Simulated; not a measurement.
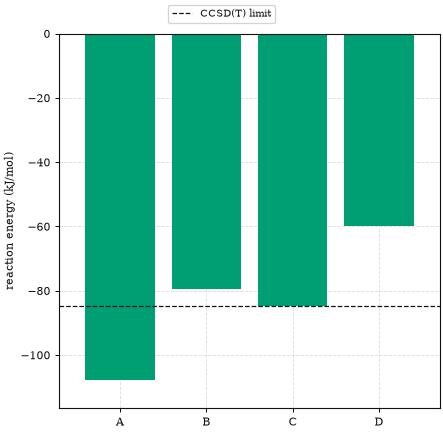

Electronic reaction energy of Si₂H₅I ([SiH3][SiH2]I) + BH₂O₂Br (OB(O)Br) → BSiH₄O₂Br (OB(Br)O[SiH3]) + SiH₃I ([SiH3]I) (SMILES in brackets) at several levels (functionals in def2-TZVPP unless a basis is named), isolated molecules at PBE0-D4 triple-zeta geometries, minima by their frequencies, no zero-point or thermal terms. The line is frozen-core CCSD(T) at the basis limit (MP2 extrapolated from triple and quadruple zeta, plus CCSD(T) less MP2 in a smaller set). No dispersion term is added to PBE. The distance of CCSD(T)/def2-TZVPP to the limit includes basis error. Core potentials past Kr.

> The letters stand for CCSD(T)/def2-TZVPP, HF/def2-TZVPP, PBE and r2SCANh-D4. Which is which?

A: HF/def2-TZVPP (−107.9 kJ/mol); B: r2SCANh-D4 (−79.4 kJ/mol); C: CCSD(T)/def2-TZVPP (−84.8 kJ/mol); D: PBE (−59.8 kJ/mol).

Known limits of this run: no scalar relativity up to krypton; outer-core shells are correlated without core-valence functions, which makes the correlated values less sure; spin-orbit coupling is left out, and with I it can shift these values; one conformer of each flexible molecule.
